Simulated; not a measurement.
# InH (model cell, started as zinc blende): phonons and vibrational spectra

Aim: the phonons of InH (model cell, started as zinc blende) at a cell relaxed beforehand at this level. After the zone centre comes a 4×4×4 q mesh on a 12×12×12 k mesh.

Main program and level: unnamed code; DFT PBEsol, scalar-relativistic, plane waves, PAW.

The structure was built from a prototype and need not be the compound's stable phase.

## (1) Starting point

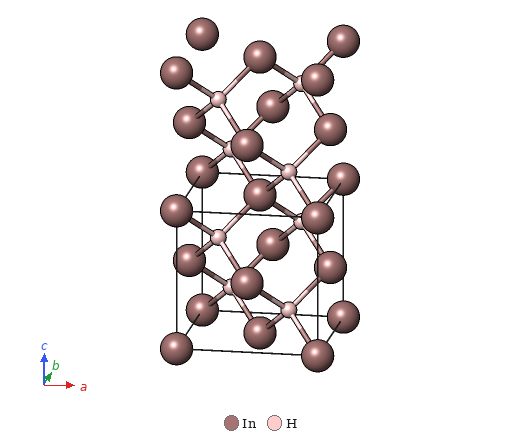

The starting structure, seen slightly off an axis (indium brown, hydrogen pink). 1×1×2 cells are drawn. This picture shows the conventional cell, with its axes. Bonds to atoms that aren't drawn are left out. Some periodic images of atoms are drawn too.

## (2) Zone-centre response

The cell comes from relaxations at this level that are not shown. The zone centre comes first: it holds the modes that light can see, as far as symmetry allows. No field response is asked, since the mesh shows no gap.

input.yaml reads:

```yaml
crystal:
  lattice:
    - [0.0, 2.5418058941, 2.5418058941]
    - [2.5418058941, 0.0, 2.5418058941]
    - [2.5418058941, 2.5418058941, 0.0]
  atoms:
    - { symbol: In, position: [0.0, 0.0, 0.0] }
    - { symbol: H, position: [0.25, 0.25, 0.25] }
kpoints:
  mp_grid: { grid: [12, 12, 12] }
hamiltonian:
  xc: pbesol
scf:
  occupations: { method: methfessel_paxton, width: 0.15 }
output:
  eigenvalues: true
phonons:
  method: dfpt
```

The run is started by

```bash
dft run input.yaml --threads 4 --pin off --max-ram 7168MiB --backend cpu --events-out ev --progress --plain --runs-dir out
```

Numbers of over 12 decimals in the logs are rounded to 6 here.

The program printed:

```text
zone centre: on kpoints.mp_grid the ground state, and the responses unless they are solved on pairs of k-points, stand on 163 of the mesh's 1728 k-points, reduced under 8 symmetry operations, with k and −k counted as one. Each operation leaves every solved displacement unchanged or reverses it
Engine: dft, aarch64-unknown-linux-gnu
Pseudopotentials: kind: paw
Pseudopotential: In, paw, valence charge 13, recommended cutoff 420 eV (normal), In.paw
Pseudopotential: H, paw, valence charge 1, recommended cutoff 420 eV (normal), H.paw
Functional definition: PBEsol
  exchange = pbesol_x
  correlation = pbesol_c
Crystal: 2 atoms, lattice volume = 32.844 Å³
Basis set: ecut = 420 eV, 645 PW (Γ), exchange–correlation on 50×50×50 points (8 copies of the dense FFT grid, shifted against one another)
Bands: 11, of which v1, the nominal top of the filled ones, is band 7 counted from 1 (6 counted from 0)
Symmetry: 24 space group operations
k-points: 163 of 1728 (irreducible under 8 space group operations, time reversal used)
Non-local potential: In, projectors of the file, l = 0: 2, l = 1: 2, l = 2: 2, l = 3: 2
Non-local potential: H, projectors of the file, l = 0: 2, l = 1: 1
PAW form: soft (Blöchl's): semilocal exchange-correlation on the pseudo side does not see the compensation charge
PAW frozen core: In, regenerated for the run's functional, and the local potential with it (the file was generated under x = pbe(κ = 0.804, μ = 0.219515), c = pbe(β = 0.066725))
PAW one-centre angular grid: In, 590 points (default); XC on 64 Gauss nodes
PAW one-centre angular grid: H, 110 points (default); XC on 64 Gauss nodes
Initial density: superposition of atomic densities (neutral atoms: chi_scale 0, normalization atom), corrected by the library's trained network
Initial wavefunctions: pseudopotential atomic-orbital guess
Functional: x = pbesol(κ = 0.804, μ = 0.123457), c = pbesol(β = 0.046)
SCF iter   1: F=—  HF=-5540.187477 eV  |F-HF|=—  |Δ(HF+E_count)|=         —  Δρ=8.96e-3  dr2=2.86e-2  ethr=1.77e-3  ⟨swp⟩=5.0  Hψ=10544  notcnv=0
preconditioner: auto → none  [metal: Δε(μ)=0.020 eV  Ē_g=17.059 eV  σ=0.150 eV  W_gap=0.11  n_scr=8 (ndim 8)  ℏωp=24.2 eV  f_vac=0.000  D(μ)=1.03/eV (n_scr^D=8)  sad-step TF]
SCF iter   2: F=—  HF=-5540.179274 eV  |F-HF|=—  |Δ(HF+E_count)|=   8.20e-3  S|Δr|=    0.00e0  Δρ=4.62e-3  dr2=9.11e-3  ethr=2.04e-4  ⟨swp⟩=1.0  Hψ=3100  notcnv=0
SCF iter   3: F=—  HF=-5540.176155 eV  |F-HF|=—  |Δ(HF+E_count)|=   3.12e-3  S|Δr|=    0.00e0  Δρ=5.90e-4  dr2=5.68e-5  ethr=6.51e-5  ⟨swp⟩=2.1  Hψ=2042  notcnv=0
SCF iter   4: F=—  HF=-5540.176166 eV  |F-HF|=—  |Δ(HF+E_count)|=   1.08e-5  S|Δr|=    0.00e0  Δρ=4.76e-5  dr2=2.85e-7  ethr=4.05e-7  ⟨swp⟩=2.3  Hψ=2967  notcnv=0
SCF iter   5: F=—  HF=-5540.176165 eV  |F-HF|=—  |Δ(HF+E_count)|=   6.61e-7  S|Δr|=    0.00e0  Δρ=1.69e-5  dr2=6.78e-8  ethr=2.04e-9  ⟨swp⟩=2.0  Hψ=2906  notcnv=0
SCF iter   6: F=—  HF=-5540.176165 eV  |F-HF|=—  |Δ(HF+E_count)|=   1.78e-8  S|Δr|=    0.00e0  Δρ=7.19e-6  dr2=1.52e-8  ethr=4.84e-10  ⟨swp⟩=2.0  Hψ=2912  notcnv=0
SCF iter   7: F=—  HF=-5540.176165 eV  |F-HF|=—  |Δ(HF+E_count)|=   6.19e-9  S|Δr|=    0.00e0  Δρ=3.45e-6  dr2=3.18e-9  ethr=1.08e-10  ⟨swp⟩=2.0  Hψ=2898  notcnv=0
SCF iter   8: F=—  HF=-5540.176165 eV  |F-HF|=—  |Δ(HF+E_count)|=   1.48e-9  S|Δr|=    0.00e0  Δρ=8.86e-7  dr2=2.10e-10  ethr=2.27e-11  ⟨swp⟩=2.0  Hψ=2589  notcnv=0
SCF iter   9: F=-5540.176165 eV  HF=-5540.176165 eV  |F-HF|=5.46e-12  |Δ(HF+E_count)|=  1.07e-10  S|Δr|=    0.00e0  Δρ=1.21e-7  dr2=4.01e-12  ethr=1.00e-12  ⟨swp⟩=5.2  Hψ=8114  notcnv=0
SCF 1 converged in 9 iterations: F = -5540.176165 eV  dr2 = 4.01e-12
  greatest PAW one-centre occupation: 0.982 electrons in one spin orbital (limit 2), on the In atom at site 0 (counted from 0), in its partial waves of l = 2
DFPT response loops at Γ: preconditioner auto → Kerker (q_TF=auto, 2.367 Å⁻¹) (partly filled bands, converged f_vac=0.000); β = 1.00, the filter's whole step (`scf.mixing.beta` (0.50) is not read by the response loops under this deck's `scf.mixing.preconditioner`; to damp them name `kerker` or `kerker_dos`, under which they read `scf.mixing.beta`, and type it under 1.00, their step now; both keys bind the ground state too); Broyden in place of MSR1
SCF converged after 9 iterations
Stability not checked: this state was not tested for a lower state beside it, because cold or Methfessel-Paxton smearing, or corrected tetrahedra, fill the levels in a way that the test cannot read (fill_not_monotonic; see scf.lower_state_search)
Free energy (F): -5540.176165 eV
Harris-Foulkes:  -5540.176165 eV  (|F-HF|=5.46e-12)
Internal energy: -5540.174522 eV  (E = F + TS)
E sigma→0 (E₀):  -5540.175754 eV
Entropy (-TS):   -0.001643 eV (-0.821 meV/atom)
Fermi energy:    8.131006 eV
--- Per-component energies (eV) ---
  E_band       = -49.976498
  E_kinetic    = 253.840192
  E_local      = -1188.652929  (includes V_loc(G=0)·N_el)
  E_nonlocal   = 368.850715
  E_hartree    = 462.962687
  E_xc         = -222.462873
  E_vxc        = -111.343130  (∫ρ·V_xc dr)
  E_paw        = -4081.530273  (= ΣΔE_a)
  E_vpaw       = -298.595805  (= ΣTr[D̂ρ^β])
  E_aug_tail   = -0.001001  (compensation charges beyond the density's cutoff)
  E_ewald      = -1133.416943
  E_core_change = 0.235902  (= ΣΔE_core)
  E_smearing   = -0.001643  (= −TS)
  E_closure    = 0.000000  (closes the sum)
  Σ components = -5540.176165   (vs F -5540.176165, Δ=0.00e0)
--- Band table (eV; the first three rows and the last of 163) ---
  k-point 0: bands = [... 3 lower, -6.4097, -6.4097, -2.0225, 10.9981, 16.1231, 16.1231, 16.1231, 18.8367]
  k-point 1: bands = [... 3 lower, -6.4102, -6.4102, -1.8996, 10.7914, 14.8528, 15.8517, 15.8517, 19.2289]
  k-point 2: bands = [... 3 lower, -6.4072, -6.4072, -1.5301, 9.9493, 13.3851, 15.3244, 15.3244, 19.8361]
  k-point 162: bands = [... 3 lower, -6.3787, -6.3098, 3.2781, 5.2084, 7.5889, 8.7532, 16.1811, 18.9257]
--- Phonons (Γ-DFPT): 2 representative perturbations + reference, on 163 of 1728 k-points (Σ response iterations 6) ---
  k mesh reduced under 8 symmetry operations, with k and −k counted as one. Each operation leaves every solved displacement unchanged or reverses it
  ASR residual: 5.129e-5 → 0.000e0 eV/Å²; symmetrization residual: 1.968e-7 eV/Å²
  ASR residual per site (eV/Å²): 5.13e-5 1.75e-5
  Γ frequencies (cm⁻¹): 0.00 0.00 0.00 273.33 273.33 273.33
  non-analytic LO–TO correction: not included (Born effective charges unavailable; polar crystals: no LO–TO splitting at Γ)
```

Wall time 10 s (4 threads of Arm Neoverse N1, shared host); peak memory 0.53 GiB.

In the SCF lines HF is the Harris–Foulkes energy and dr2 the Hartree energy of the density residual, in eV; the loop may stop once dr2 is under the threshold and the program's other checks hold. Hψ counts applications of the Hamiltonian.

This step gave:

| Property | Result |
| --- | --- |
| volume per atom | 16.42 Å³ |
| gap on the k-mesh | 0 eV |
| sum-rule residual before enforcement | 5.13e-5 eV/Å² |
| point group | -43m |
| highest optical mode at the zone centre (no LO-TO term) | 273.3 cm⁻¹ |
| lowest optical zone-centre mode | 273.3 cm⁻¹ |

Patterns of degenerate modes are one choice out of their space. The modes at Γ (shares of kinetic energy by element, %):

```tsv
mode	frequency (cm⁻¹)	symmetry	In %	H %
1	0.0	acoustic	99	1
2	0.0	acoustic	99	1
3	0.0	acoustic	99	1
4	273.3	T2	1	99
5	273.3	T2	1	99
6	273.3	T2	1	99
```

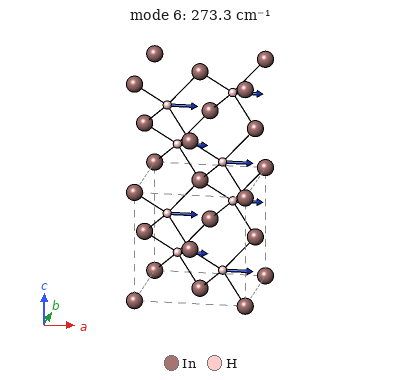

Displacement patterns of mode 6 at Γ; arrows are exaggerated. Bonds to atoms that aren't drawn are left out. 1×1×2 conventional cells are drawn. Some periodic images of atoms are drawn too.

Before it was imposed, the acoustic sum rule was missed by 5.1e-5 eV/Å². Small misses are needed for a sound result but don't prove that mesh and cutoff are converged. The lowest optical mode is real, 273 cm⁻¹.

## (3) Phonons on a q mesh

Stability and thermal properties need the whole zone. Linear response on a 4×4×4 q mesh gives force constants as far as a supercell of that size would.

input.yaml: that of step 2 with these lines changed.

```diff
@@ -18 +18,8 @@
   method: dfpt
+  qmesh: [4, 4, 4]
+  temperatures: { t_max: 1000, t_step: 50 }
+  qpath:
+    path:
+      - [[0.0, 0.0, 0.0], [-0.5, -0.5, 0.0], [-0.375, -0.375, 0.25]]
+      - [[-0.375, 0.0, 0.375], [0.0, 0.0, 0.0], [0.0, 0.0, 0.5], [-0.5, -0.25, 0.25], [-0.5, -0.5, 0.0]]
+    npoints: 10
```

The program printed:

```text
Warning: phonons: the dynamical matrix that this run interpolates holds no multipole term above the dipole-dipole one, and a site of this crystal is no centre of inversion, so its interpolated transverse optical and acoustic branches and sound speeds can stay off near Gamma, and the density of states and the thermodynamics with them. What a run solves at a wave vector of phonons.qpoints, Gamma apart, where the deck admits one, is free of this, and under fd what a larger phonons.supercell samples
[...]
Crystal: 2 atoms, lattice volume = 32.844 Å³
Basis set: ecut = 420 eV, 645 PW (Γ), exchange–correlation on 50×50×50 points (8 copies of the dense FFT grid, shifted against one another)
Bands: 11, of which v1, the nominal top of the filled ones, is band 7 counted from 1 (6 counted from 0)
Symmetry: 24 space group operations
k-points: 72 of 1728 (time reversal used)
[...]
SCF iter   1: F=—  HF=-5540.187460 eV  |F-HF|=—  |Δ(HF+E_count)|=         —  Δρ=8.97e-3  dr2=2.86e-2  ethr=1.77e-3  ⟨swp⟩=4.9  Hψ=4642  notcnv=0
[...]
SCF iter   9: F=-5540.176165 eV  HF=-5540.176165 eV  |F-HF|=8.19e-12  |Δ(HF+E_count)|=  1.41e-10  S|Δr|=    0.00e0  Δρ=1.34e-7  dr2=4.86e-12  ethr=1.00e-12  ⟨swp⟩=5.1  Hψ=3676  notcnv=0
SCF 1 converged in 9 iterations: F = -5540.176165 eV  dr2 = 4.86e-12
[...]
iter 1 solved again at ethr=1.37e-7 eV; its pass at ethr=3.10e-3 eV (dr2=1.91e-5 eV) is discarded
SCF iter   1: F=—  HF=-5540.176165 eV  |F-HF|=—  |Δ(HF+E_count)|=         —  Δρ=1.11e-6  dr2=2.05e-10  ethr=1.37e-7  ⟨swp⟩=2.8  Hψ=6495  notcnv=0
eigensolver tolerance schedule: the retry pair's looser diagonalisation over-reported the residual by 93369.80 of it (diagonalisation noise at an unbounded share of the residual, at the tolerance the schedule requests for it); recorded, not acted on — ethr = c·dr2/N_el stays at c = 1.0e-1
[...]
SCF iter   2: F=—  HF=-5540.176165 eV  |F-HF|=—  |Δ(HF+E_count)|=   3.98e-7  S|Δr|=    0.00e0  Δρ=1.17e-6  dr2=2.86e-10  ethr=1.46e-12  ⟨swp⟩=3.1  Hψ=1799  notcnv=0
[...]
SCF iter   5: F=-5540.176165 eV  HF=-5540.176165 eV  |F-HF|=7.28e-12  |Δ(HF+E_count)|=  9.09e-12  S|Δr|=    0.00e0  Δρ=2.03e-7  dr2=7.10e-12  ethr=1.00e-12  ⟨swp⟩=2.6  Hψ=2176  notcnv=0
SCF 2 converged in 5 iterations: F = -5540.176165 eV  dr2 = 7.10e-12
phonons: the bands overlap, so this run is a metal and interpolates without the dipole-dipole term. If the crystal is really an insulator or semiconductor, its LO-TO splitting is missing
NSCF: frozen V_eff on 72 k-points
WARN: eigensolver did not converge in 2 slots of this pass, the one above among them; of largest residual over every band (k=8): 1 band(s) unlocked (lowest unlocked band 10, counted from 0; max residual 2.42e-6 eV among the unlocked bands, 2.42e-6 eV over every band); of lowest unlocked band (k=8): band 10
[...]
DFPT response loops at q = (0, 0, 0) (fractional): preconditioner auto → Kerker (q_TF=auto, 2.367 Å⁻¹) (partly filled bands, converged f_vac=0.000); β = 1.00, the filter's whole step (`scf.mixing.beta` (0.50) is not read by the response loops under this deck's `scf.mixing.preconditioner`; to damp them name `kerker` or `kerker_dos`, under which they read `scf.mixing.beta`, and type it under 1.00, their step now; both keys bind the ground state too); Broyden in place of MSR1
[...]
SCF converged after 9 iterations
[...]
Free energy (F): -5540.176165 eV
[...]
Internal energy: -5540.174522 eV  (E = F + TS)
E sigma→0 (E₀):  -5540.175754 eV
Entropy (-TS):   -0.001643 eV (-0.821 meV/atom)
Fermi energy:    8.131006 eV
[...]
--- Band table (eV; the first three rows and the last of 72) ---
  k-point 0: bands = [... 3 lower, -6.4097, -6.4097, -2.0225, 10.9981, 16.1231, 16.1231, 16.1231, 18.8367]
  k-point 1: bands = [... 3 lower, -6.4102, -6.4102, -1.8996, 10.7914, 14.8528, 15.8517, 15.8517, 19.2289]
  k-point 2: bands = [... 3 lower, -6.4072, -6.4072, -1.5301, 9.9493, 13.3851, 15.3244, 15.3244, 19.8361]
  k-point 71: bands = [... 3 lower, -6.3787, -6.3098, 3.2781, 5.2084, 7.5889, 8.7532, 16.1811, 18.9257]
--- Phonons (Γ-DFPT): 2 representative perturbations + reference (Σ response iterations 6) ---
  ASR residual: 3.682e-5 → 0.000e0 eV/Å²; symmetrization residual: 1.469e-7 eV/Å²
  ASR residual per site (eV/Å²): 3.68e-5 8.54e-6
  Γ frequencies (cm⁻¹): 0.00 0.00 0.00 273.33 273.33 273.33
--- Phonons (arbitrary-q DFPT): 8 irreducible q on the 4×4×4 mesh ---
  q = [0.0000, 0.0000, 0.0000] (star 1, of the zone-centre solve; hermiticity 1.07e-6, symmetrization 4.64e-11): -0.00 -0.00 -0.00 273.33 273.33 273.33
  q = [0.0000, 0.0000, 0.2500] (star 8, 2 solved perturbations on 936 of 1728 k-point pairs; hermiticity 6.82e-7, symmetrization 8.36e-12): -205.66 -52.43 -52.43 104.93 201.61 201.61
[...]
q = [0.0000, 0.2500, 0.2500] (star 6, 4 solved perturbations in 1608 linear systems a pass and spin channel, the states on 510 of 1728 k-point pairs; hermiticity 2.14e-7, symmetrization 1.40e-12): -99.92 -99.92 67.85 186.56 186.56 206.57
[...]
sum rule: each row above includes the acoustic sum rule's correction from the zone centre's row sums; it moved no ω² by more than (1.52 cm⁻¹)²
  mesh force constants: q→R imaginary residual 2.16e-18; ASR residual 3.682e-5 → 0.000e0 eV/Å²; symmetrization residual 3.331e-16 eV/Å²
  interpolated dispersion: 62 rows × 6 modes
  density of states and harmonic sums: on the 24×24×24 q-mesh, interpolated from the force constants of a 4×4×4 supercell (no non-analytic term)
  largest difference from the sums on the solved wave vectors: F 3.55e-2 eV, S 4.15e-5 and C_V 1.37e-5 eV/K
  zero-point energy: 0.029853 eV/cell   skipped modes (ω ≤ 0): 1093, of them read as no rigid motion or as one in doubt: 1090 (2.649e0 modes/cell left out, lowest -828.85 cm⁻¹)   left out of the sums: 4.42e-1 of the cell's modes: C_V's classical limit lies that fraction below 3 k_B per atom; for a crystal, a wire or a layer, F and S can be off by more, and a phonons.interpolated_qmesh denser along its periods is the remedy for the sampling
```

It took 4.7 min on 4 threads; peak memory 1.8 GiB; 15 min of CPU time.

Numbers from this step:

```yaml
sum_rule_residual_before_enforcement: 3.68e-5 eV/Å²
lowest_frequency_on_the_path: -828.9 cm⁻¹
highest_frequency_on_the_path_or_at_a_solved_wavevector: 353.9 cm⁻¹
lowest_mode_on_the_q_mesh_acoustic_modes_at_gamma_apart: -828.9 cm⁻¹
```

Frequencies (cm⁻¹) solved at each irreducible wavevector; negative means imaginary. Frequencies by wavevector, by row:

```tsv
q in reciprocal lattice units	star	mode 1	mode 2	mode 3	mode 4	mode 5	mode 6
0 0 0	1	0	0	0	273.3	273.3	273.3
0 0 0.25	8	-205.7	-52.4	-52.4	104.9	201.6	201.6
0 0 -0.5	4	-828.9	-71.6	-71.6	101.8	208.1	208.1
0 0.25 0.25	6	-99.9	-99.9	67.8	186.6	186.6	206.6
0 0.25 -0.5	24	-641.9	-226.9	-9.9	90.5	108.7	245
0 0.25 -0.25	12	-470.1	-55.2	25.8	77.1	245.8	246.9
0 -0.5 -0.5	3	-828.9	-330	-330	82	109.6	109.6
0.25 -0.5 -0.25	6	-559.3	-382.5	-51.7	90.3	93.7	113
```

Interpolated from a 4×4×4 q mesh. Phonon branches along the path, in cm⁻¹:

```tsv
point	branch 1	branch 2	branch 3	branch 4	branch 5	branch 6
Γ	0	0	0	273	273	273
X	-829	-330	-330	82	110	110
U	-603	-293	-288	69	96	101
jump to K	-603	-293	-288	69	96	101
Γ	0	0	0	273	273	273
L	-829	-72	-72	102	208	208
W	-559	-382	-52	90	94	113
X	-829	-330	-330	82	110	110
```

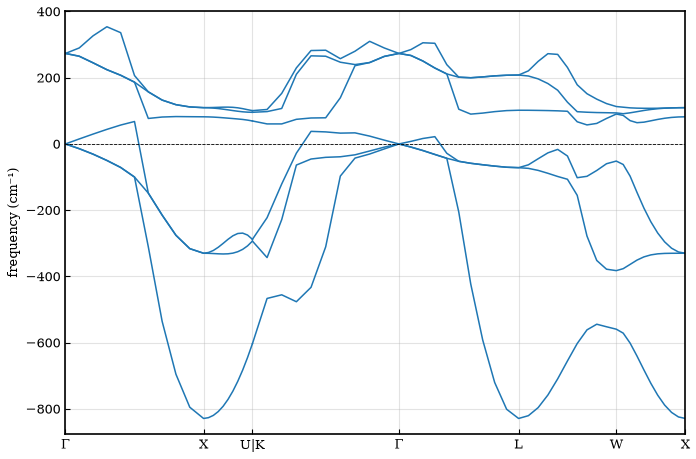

Phonon branches along the path.

(Continued in part 2 of 2.)

[Logs are printed without paths, hosts, clocks, repeated set-up lines and the standing remarks that a program may print on its own settings, such as how far it seeks lower states.]

[Hosts, paths, dates, database ids (printed as entryN), source tags and the programs' standing remarks are cut or masked in the printed files.]
